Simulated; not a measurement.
# SiH2F2: molecular dynamics (part 2 of 4)

Continued. System: SiH2F2. Method: RKS r2SCANh-D4/def2-SVP. It belongs to a series of runs on one base structure; here: dynamics from the start.

Geometry of the input (Å):
```
Si 0.0128  -0.0216  -0.0173
F  -0.0001  0.0003  1.5916
H  1.4146  0.0352  -0.4780
F  -0.7499  1.2994  -0.5299
H  -0.7373  -1.2072  -0.4783
```

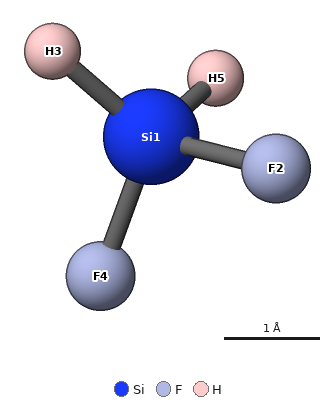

Fig. 1: The geometry at step 124 of the log (ball-and-stick view, seen at a tilt; atoms are numbered from 1 in the order of the input).

## Output, continued
```
md step    88: t =    88.00 fs  T =   260.3 K  F+E_penalty+E_count = -13336.34950353 eV  E_kin = 0.100933 eV  conserved = -13336.33630479 eV  (22 SCF iters, 3 dispersion substeps)
md step    89: t =    89.00 fs  T =   269.0 K  F+E_penalty+E_count = -13336.35144361 eV  E_kin = 0.104316 eV  conserved = -13336.33590523 eV  (22 SCF iters, 3 dispersion substeps)
md step    90: t =    90.00 fs  T =   307.4 K  F+E_penalty+E_count = -13336.36492791 eV  E_kin = 0.119204 eV  conserved = -13336.33565809 eV  (23 SCF iters, 3 dispersion substeps)
md step    91: t =    91.00 fs  T =   385.4 K  F+E_penalty+E_count = -13336.39382079 eV  E_kin = 0.149453 eV  conserved = -13336.33571585 eV  (22 SCF iters, 3 dispersion substeps)
md step    92: t =    92.00 fs  T =   501.1 K  F+E_penalty+E_count = -13336.43723437 eV  E_kin = 0.194323 eV  conserved = -13336.33609732 eV  (23 SCF iters, 3 dispersion substeps)
md step    93: t =    93.00 fs  T =   639.7 K  F+E_penalty+E_count = -13336.48918070 eV  E_kin = 0.248079 eV  conserved = -13336.33668333 eV  (22 SCF iters, 3 dispersion substeps)
md step    94: t =    94.00 fs  T =   778.4 K  F+E_penalty+E_count = -13336.54049793 eV  E_kin = 0.301853 eV  conserved = -13336.33723316 eV  (23 SCF iters, 3 dispersion substeps)
md step    95: t =    95.00 fs  T =   895.8 K  F+E_penalty+E_count = -13336.58269443 eV  E_kin = 0.347385 eV  conserved = -13336.33747536 eV  (22 SCF iters, 3 dispersion substeps)
md step    96: t =    96.00 fs  T =   982.4 K  F+E_penalty+E_count = -13336.61207953 eV  E_kin = 0.380952 eV  conserved = -13336.33732719 eV  (22 SCF iters, 3 dispersion substeps)
md step    97: t =    97.00 fs  T =  1042.7 K  F+E_penalty+E_count = -13336.63084457 eV  E_kin = 0.404331 eV  conserved = -13336.33707709 eV  (23 SCF iters, 3 dispersion substeps)
md step    98: t =    98.00 fs  T =  1084.6 K  F+E_penalty+E_count = -13336.64262923 eV  E_kin = 0.420583 eV  conserved = -13336.33720508 eV  (22 SCF iters, 3 dispersion substeps)
md step    99: t =    99.00 fs  T =  1102.8 K  F+E_penalty+E_count = -13336.64559513 eV  E_kin = 0.427659 eV  conserved = -13336.33782529 eV  (22 SCF iters, 3 dispersion substeps)
md step   100: t =   100.00 fs  T =  1075.4 K  F+E_penalty+E_count = -13336.63085695 eV  E_kin = 0.417000 eV  conserved = -13336.33846201 eV  (22 SCF iters, 3 dispersion substeps)
md step   101: t =   101.00 fs  T =   979.3 K  F+E_penalty+E_count = -13336.58925228 eV  E_kin = 0.379760 eV  conserved = -13336.33855106 eV  (22 SCF iters, 3 dispersion substeps)
md step   102: t =   102.00 fs  T =   811.6 K  F+E_penalty+E_count = -13336.51971285 eV  E_kin = 0.314738 eV  conserved = -13336.33792656 eV  (22 SCF iters, 3 dispersion substeps)
md step   103: t =   103.00 fs  T =   596.7 K  F+E_penalty+E_count = -13336.43216824 eV  E_kin = 0.231407 eV  conserved = -13336.33679232 eV  (22 SCF iters, 3 dispersion substeps)
md step   104: t =   104.00 fs  T =   379.4 K  F+E_penalty+E_count = -13336.34449610 eV  E_kin = 0.147124 eV  conserved = -13336.33555662 eV  (22 SCF iters, 3 dispersion substeps)
md step   105: t =   105.00 fs  T =   209.1 K  F+E_penalty+E_count = -13336.27620817 eV  E_kin = 0.081070 eV  conserved = -13336.33463649 eV  (22 SCF iters, 3 dispersion substeps)
md step   106: t =   106.00 fs  T =   123.2 K  F+E_penalty+E_count = -13336.24187006 eV  E_kin = 0.047788 eV  conserved = -13336.33433384 eV  (23 SCF iters, 3 dispersion substeps)
md step   107: t =   107.00 fs  T =   135.4 K  F+E_penalty+E_count = -13336.24638703 eV  E_kin = 0.052510 eV  conserved = -13336.33472479 eV  (22 SCF iters, 3 dispersion substeps)
md step   108: t =   108.00 fs  T =   232.2 K  F+E_penalty+E_count = -13336.28391722 eV  E_kin = 0.090051 eV  conserved = -13336.33557379 eV  (22 SCF iters, 3 dispersion substeps)
md step   109: t =   109.00 fs  T =   382.6 K  F+E_penalty+E_count = -13336.34159115 eV  E_kin = 0.148368 eV  conserved = -13336.33638944 eV  (22 SCF iters, 3 dispersion substeps)
md step   110: t =   110.00 fs  T =   555.8 K  F+E_penalty+E_count = -13336.40687689 eV  E_kin = 0.215544 eV  conserved = -13336.33674854 eV  (22 SCF iters, 3 dispersion substeps)
md step   111: t =   111.00 fs  T =   736.1 K  F+E_penalty+E_count = -13336.47362563 eV  E_kin = 0.285441 eV  conserved = -13336.33672126 eV  (22 SCF iters, 3 dispersion substeps)
md step   112: t =   112.00 fs  T =   919.4 K  F+E_penalty+E_count = -13336.54083722 eV  E_kin = 0.356539 eV  conserved = -13336.33685175 eV  (23 SCF iters, 3 dispersion substeps)
md step   113: t =   113.00 fs  T =  1095.5 K  F+E_penalty+E_count = -13336.60485705 eV  E_kin = 0.424820 eV  conserved = -13336.33748630 eV  (23 SCF iters, 3 dispersion substeps)
md step   114: t =   114.00 fs  T =  1236.6 K  F+E_penalty+E_count = -13336.65467032 eV  E_kin = 0.479530 eV  conserved = -13336.33824561 eV  (23 SCF iters, 3 dispersion substeps)
md step   115: t =   115.00 fs  T =  1310.1 K  F+E_penalty+E_count = -13336.67728344 eV  E_kin = 0.508026 eV  conserved = -13336.33851546 eV  (23 SCF iters, 3 dispersion substeps)
md step   116: t =   116.00 fs  T =  1300.3 K  F+E_penalty+E_count = -13336.66681406 eV  E_kin = 0.504228 eV  conserved = -13336.33811657 eV  (23 SCF iters, 3 dispersion substeps)
md step   117: t =   117.00 fs  T =  1217.2 K  F+E_penalty+E_count = -13336.62776634 eV  E_kin = 0.472016 eV  conserved = -13336.33729608 eV  (23 SCF iters, 3 dispersion substeps)
md step   118: t =   118.00 fs  T =  1088.9 K  F+E_penalty+E_count = -13336.57166506 eV  E_kin = 0.422259 eV  conserved = -13336.33643701 eV  (23 SCF iters, 3 dispersion substeps)
md step   119: t =   119.00 fs  T =   946.8 K  F+E_penalty+E_count = -13336.51114449 eV  E_kin = 0.367156 eV  conserved = -13336.33584690 eV  (23 SCF iters, 3 dispersion substeps)
md step   120: t =   120.00 fs  T =   813.3 K  F+E_penalty+E_count = -13336.45501149 eV  E_kin = 0.315379 eV  conserved = -13336.33566182 eV  (23 SCF iters, 3 dispersion substeps)
md step   121: t =   121.00 fs  T =   695.3 K  F+E_penalty+E_count = -13336.40587597 eV  E_kin = 0.269630 eV  conserved = -13336.33585331 eV  (22 SCF iters, 3 dispersion substeps)
md step   122: t =   122.00 fs  T =   585.3 K  F+E_penalty+E_count = -13336.36053273 eV  E_kin = 0.226966 eV  conserved = -13336.33621984 eV  (22 SCF iters, 3 dispersion substeps)
md step   123: t =   123.00 fs  T =   469.4 K  F+E_penalty+E_count = -13336.31325091 eV  E_kin = 0.182030 eV  conserved = -13336.33639254 eV  (22 SCF iters, 3 dispersion substeps)
md step   124: t =   124.00 fs  T =   342.2 K  F+E_penalty+E_count = -13336.26157228 eV  E_kin = 0.132688 eV  conserved = -13336.33600492 eV  (23 SCF iters, 3 dispersion substeps)
md step   125: t =   125.00 fs  T =   219.4 K  F+E_penalty+E_count = -13336.21166866 eV  E_kin = 0.085061 eV  conserved = -13336.33508756 eV  (22 SCF iters, 3 dispersion substeps)
md step   126: t =   126.00 fs  T =   135.6 K  F+E_penalty+E_count = -13336.17750290 eV  E_kin = 0.052576 eV  conserved = -13336.33427364 eV  (24 SCF iters, 3 dispersion substeps)
md step   127: t =   127.00 fs  T =   121.4 K  F+E_penalty+E_count = -13336.17134636 eV  E_kin = 0.047069 eV  conserved = -13336.33425747 eV  (23 SCF iters, 3 dispersion substeps)
md step   128: t =   128.00 fs  T =   179.0 K  F+E_penalty+E_count = -13336.19367585 eV  E_kin = 0.069425 eV  conserved = -13336.33497936 eV  (24 SCF iters, 3 dispersion substeps)
md step   129: t =   129.00 fs  T =   283.5 K  F+E_penalty+E_count = -13336.23377551 eV  E_kin = 0.109931 eV  conserved = -13336.33573336 eV  (24 SCF iters, 3 dispersion substeps)
md step   130: t =   130.00 fs  T =   406.0 K  F+E_penalty+E_count = -13336.27981516 eV  E_kin = 0.157445 eV  conserved = -13336.33600061 eV  (24 SCF iters, 3 dispersion substeps)
md step   131: t =   131.00 fs  T =   534.0 K  F+E_penalty+E_count = -13336.32689060 eV  E_kin = 0.207081 eV  conserved = -13336.33582496 eV  (22 SCF iters, 3 dispersion substeps)
md step   132: t =   132.00 fs  T =   671.9 K  F+E_penalty+E_count = -13336.37701282 eV  E_kin = 0.260538 eV  conserved = -13336.33555359 eV  (22 SCF iters, 3 dispersion substeps)
md step   133: t =   133.00 fs  T =   829.1 K  F+E_penalty+E_count = -13336.43411741 eV  E_kin = 0.321492 eV  conserved = -13336.33551536 eV  (22 SCF iters, 3 dispersion substeps)
md step   134: t =   134.00 fs  T =  1007.1 K  F+E_penalty+E_count = -13336.49888084 eV  E_kin = 0.390529 eV  conserved = -13336.33588757 eV  (23 SCF iters, 3 dispersion substeps)
md step   135: t =   135.00 fs  T =  1191.8 K  F+E_penalty+E_count = -13336.56574745 eV  E_kin = 0.462144 eV  conserved = -13336.33666732 eV  (23 SCF iters, 3 dispersion substeps)
md step   136: t =   136.00 fs  T =  1352.8 K  F+E_penalty+E_count = -13336.62284509 eV  E_kin = 0.524572 eV  conserved = -13336.33767273 eV  (23 SCF iters, 3 dispersion substeps)
md step   137: t =   137.00 fs  T =  1451.2 K  F+E_penalty+E_count = -13336.65496175 eV  E_kin = 0.562742 eV  conserved = -13336.33851649 eV  (22 SCF iters, 3 dispersion substeps)
md step   138: t =   138.00 fs  T =  1455.5 K  F+E_penalty+E_count = -13336.64973561 eV  E_kin = 0.564398 eV  conserved = -13336.33868335 eV  (22 SCF iters, 3 dispersion substeps)
md step   139: t =   139.00 fs  T =  1360.0 K  F+E_penalty+E_count = -13336.60526481 eV  E_kin = 0.527386 eV  conserved = -13336.33795238 eV  (22 SCF iters, 3 dispersion substeps)
md step   140: t =   140.00 fs  T =  1193.0 K  F+E_penalty+E_count = -13336.53324257 eV  E_kin = 0.462632 eV  conserved = -13336.33670306 eV  (22 SCF iters, 3 dispersion substeps)
md step   141: t =   141.00 fs  T =  1002.0 K  F+E_penalty+E_count = -13336.45305237 eV  E_kin = 0.388559 eV  conserved = -13336.33570110 eV  (22 SCF iters, 3 dispersion substeps)
md step   142: t =   142.00 fs  T =   826.9 K  F+E_penalty+E_count = -13336.38053098 eV  E_kin = 0.320639 eV  conserved = -13336.33532386 eV  (22 SCF iters, 3 dispersion substeps)
md step   143: t =   143.00 fs  T =   685.8 K  F+E_penalty+E_count = -13336.32230532 eV  E_kin = 0.265955 eV  conserved = -13336.33525500 eV  (22 SCF iters, 3 dispersion substeps)
md step   144: t =   144.00 fs  T =   584.4 K  F+E_penalty+E_count = -13336.27992646 eV  E_kin = 0.226628 eV  conserved = -13336.33510609 eV  (22 SCF iters, 3 dispersion substeps)
md step   145: t =   145.00 fs  T =   528.7 K  F+E_penalty+E_count = -13336.25554710 eV  E_kin = 0.205000 eV  conserved = -13336.33489101 eV  (22 SCF iters, 3 dispersion substeps)
md step   146: t =   146.00 fs  T =   526.3 K  F+E_penalty+E_count = -13336.25218979 eV  E_kin = 0.204106 eV  conserved = -13336.33482735 eV  (22 SCF iters, 3 dispersion substeps)
md step   147: t =   147.00 fs  T =   579.9 K  F+E_penalty+E_count = -13336.27067352 eV  E_kin = 0.224889 eV  conserved = -13336.33503619 eV  (22 SCF iters, 3 dispersion substeps)
md step   148: t =   148.00 fs  T =   681.1 K  F+E_penalty+E_count = -13336.30750829 eV  E_kin = 0.264123 eV  conserved = -13336.33548640 eV  (22 SCF iters, 3 dispersion substeps)
md step   149: t =   149.00 fs  T =   810.7 K  F+E_penalty+E_count = -13336.35501615 eV  E_kin = 0.314391 eV  conserved = -13336.33607737 eV  (22 SCF iters, 3 dispersion substeps)
these checks for a lower state are left out or cut short: starts, cluster_reference, orbital_swaps, neighbouring_geometries, increment
553 factors; integrals over basis functions are off by at most 4.0e-4 eV
mean field evaluation 864: about -13336.3821 eV, gradient 1.8e0 eV
mean field -13336.38915109 eV, -490.1032615733 hartree, gradient 3.2e-5 eV, S^2 0.000000; 0 other end points of the search recorded, 0 dependent functions left out
the calculation of the forces begins
reference -13336.38915763 eV, -490.1032618136 hartree; 17, 17 occupied and 39, 39 virtual orbitals, 553 factors
553 factors; integrals over basis functions are off by at most 4.0e-4 eV
mean field -13336.38915109 eV, -490.1032615733 hartree, gradient 3.2e-5 eV, S^2 0.000000; 1 other end points of the search recorded, 0 dependent functions left out
the calculation of the forces begins
reference -13336.38915763 eV, -490.1032618136 hartree; 17, 17 occupied and 39, 39 virtual orbitals, 553 factors
md step   150: t =   150.00 fs  T =   942.4 K  F+E_penalty+E_count = -13336.40276664 eV  E_kin = 0.365432 eV  conserved = -13336.33669293 eV  (21 SCF iters, 3 dispersion substeps)
```

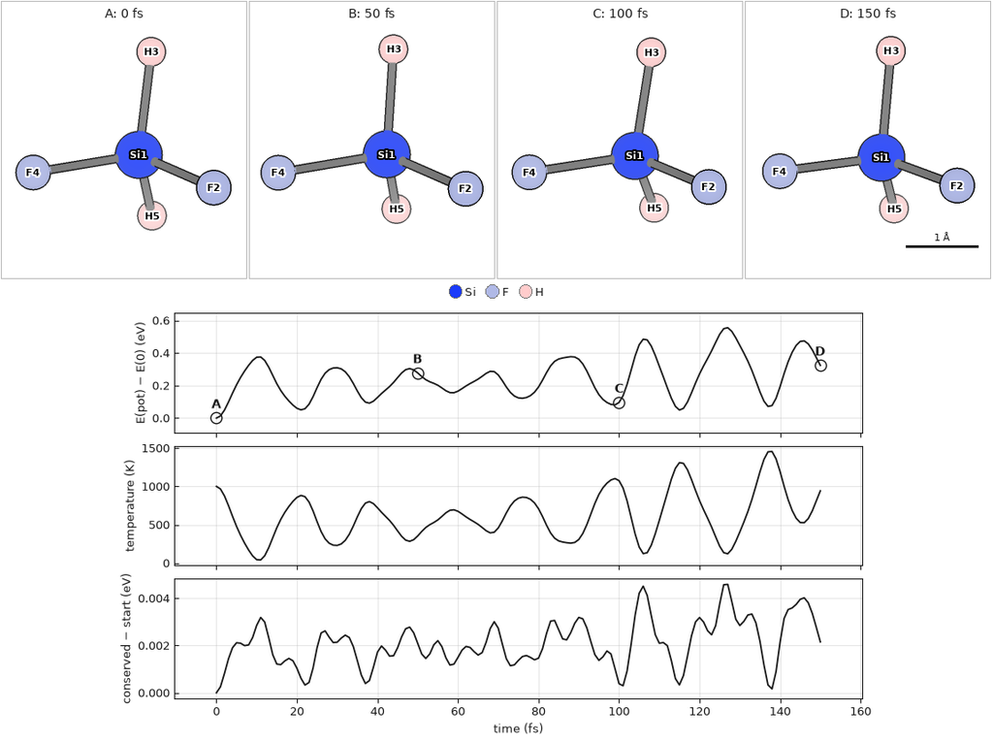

Fig. 2: Frames of the molecular dynamics (ball-and-stick, seen at a tilt) above the curves, on which the letters mark them. The trajectory kept here has 151 frames over 150 fs. The temperature starts at 1000 K, ranges from 41 to 1455 K and averages 705 K over the second half. The potential energy ends 0.324 eV above its first value. The conserved quantity stays within 0.0046 eV. After an unweighted best fit of the last frame on the first, the root-mean-square displacement is 0.09 Å.

```
Total energy: -13336.40277318 eV, -490.1037621760 hartree
Atom 0 at    -0.025971     0.001092     0.000359 Å, force     2.939888    -2.332300    -1.209208 eV/Å
Atom 1 at     0.021095    -0.006675     1.560162 Å, force    -0.614665    -0.261875     2.103853 eV/Å
Atom 2 at     1.415257     0.291049    -0.317275 Å, force    -0.284148    -0.575411    -0.258818 eV/Å
Atom 3 at    -0.718709     1.260923    -0.526737 Å, force    -2.182190     2.688273    -1.051361 eV/Å
Atom 4 at    -0.644875    -1.238827    -0.598987 Å, force     0.141115     0.481313     0.415534 eV/Å
Dipole moment:    -0.022407    -0.219689    -0.144759 e Å
```

## Trajectory as extended XYZ (Å, eV, eV/Å), 77 of the 151 frames kept, from step=0 to step=150
```
5
Properties=species:S:1:pos:R:3:forces:R:3 step=0 time_fs=0.0 energy=-13336.72663 temperature=1000.0
Si    0.0128   -0.0216   -0.0173    0.0006  -0.0010  -0.0005
F    -0.0001    0.0003    1.5916   -0.0013   0.0023  -0.0019
H     1.4146    0.0352   -0.4780   -0.0005  -0.0007  -0.0003
F    -0.7499    1.2994   -0.5299    0.0004  -0.0007   0.0030
H    -0.7373   -1.2072   -0.4783    0.0008   0.0001  -0.0003
5
Properties=species:S:1:pos:R:3:forces:R:3 step=2 time_fs=2.0 energy=-13336.67763 temperature=875.8
Si    0.0136   -0.0339   -0.0208   -0.2799   0.5602  -0.1278
F     0.0022    0.0039    1.6098   -0.0453  -0.1741  -0.8491
H     1.4154    0.0779   -0.5150   -0.1930  -0.1269   0.2177
F    -0.7541    1.3128   -0.5359    0.2668  -0.6873   0.3190
H    -0.7251   -1.2289   -0.5748    0.2515   0.4281   0.4403
5
Properties=species:S:1:pos:R:3:forces:R:3 step=4 time_fs=4.0 energy=-13336.57354 temperature=610.2
Si    0.0141   -0.0454   -0.0244   -0.4373   1.2343  -0.1340
F     0.0043    0.0072    1.6263   -0.0805  -0.3229  -1.5297
H     1.4091    0.1159   -0.5438   -0.2445  -0.2361   0.3670
F    -0.7577    1.3249   -0.5413    0.4592  -1.2330   0.5622
H    -0.7038   -1.2349   -0.6548    0.3031   0.5577   0.7345
5
Properties=species:S:1:pos:R:3:forces:R:3 step=6 time_fs=6.0 energy=-13336.47688 temperature=361.7
Si    0.0140   -0.0553   -0.0282   -0.4972   2.0225   0.1053
F     0.0063    0.0098    1.6397   -0.1140  -0.4412  -2.0378
H     1.3940    0.1449   -0.5588   -0.0990  -0.2970   0.4101
F    -0.7605    1.3345   -0.5455    0.5764  -1.6205   0.7265
H    -0.6714   -1.2204   -0.7072    0.1337   0.3362   0.7960
5
Properties=species:S:1:pos:R:3:forces:R:3 step=8 time_fs=8.0 energy=-13336.40238 temperature=169.6
Si    0.0132   -0.0623   -0.0318   -0.4614   2.8435   0.5901
F     0.0081    0.0116    1.6490   -0.1504  -0.5242  -2.3734
H     1.3754    0.1628   -0.5583    0.1865  -0.2989   0.3546
F    -0.7620    1.3408   -0.5483    0.6276  -1.8517   0.8138
H    -0.6343   -1.1937   -0.7298   -0.2023  -0.1687   0.6151
5
Properties=species:S:1:pos:R:3:forces:R:3 step=10 time_fs=10.0 energy=-13336.35273 temperature=43.8
Si    0.0118   -0.0655   -0.0346   -0.3440   3.4575   1.1227
F     0.0095    0.0123    1.6535   -0.1904  -0.5621  -2.5363
H     1.3639    0.1693   -0.5444    0.4441  -0.2654   0.2534
F    -0.7623    1.3434   -0.5494    0.6278  -1.9388   0.8295
H    -0.6049   -1.1736   -0.7292   -0.5375  -0.6911   0.3307
5
Properties=species:S:1:pos:R:3:forces:R:3 step=12 time_fs=12.0 energy=-13336.37266 temperature=95.7
Si    0.0099   -0.0639   -0.0359   -0.2142   3.4453   1.3428
F     0.0106    0.0118    1.6528   -0.2312  -0.5460  -2.5243
H     1.3688    0.1656   -0.5207    0.4696  -0.2395   0.1742
F    -0.7614    1.3421   -0.5489    0.5872  -1.8875   0.7780
H    -0.5954   -1.1788   -0.7153   -0.6114  -0.7722   0.2294
5
Properties=species:S:1:pos:R:3:forces:R:3 step=14 time_fs=14.0 energy=-13336.46552 temperature=332.3
Si    0.0077   -0.0577   -0.0354   -0.0832   2.6761   1.1601
F     0.0112    0.0102    1.6471   -0.2688  -0.4766  -2.3358
H     1.3910    0.1526   -0.4902    0.2118  -0.2316   0.1324
F    -0.7592    1.3369   -0.5467    0.5024  -1.6885   0.6613
H    -0.6086   -1.2121   -0.6921   -0.3623  -0.2794   0.3820
5
Properties=species:S:1:pos:R:3:forces:R:3 step=16 time_fs=16.0 energy=-13336.55820 temperature=571.9
Si    0.0054   -0.0479   -0.0333    0.1181   1.5266   0.8742
F     0.0112    0.0077    1.6366   -0.2986  -0.3651  -1.9687
H     1.4211    0.1308   -0.4545   -0.1571  -0.2073   0.0819
F    -0.7561    1.3283   -0.5433    0.3593  -1.3256   0.4803
H    -0.6354   -1.2558   -0.6541   -0.0216   0.3714   0.5323
```

The r2SCANh-D4/def2-SVP dynamics run behind this (5 atoms in its input) took 4.9 min of wall time on one thread of Arm Neoverse V1, with a peak memory of 0.11 GiB. The command was `dft run input.yaml --threads 1 --pin off --max-ram 2048MiB --backend cpu --events-out ev --progress --plain --runs-dir out`. The host was shared, so the time is rough. The program was a development build.
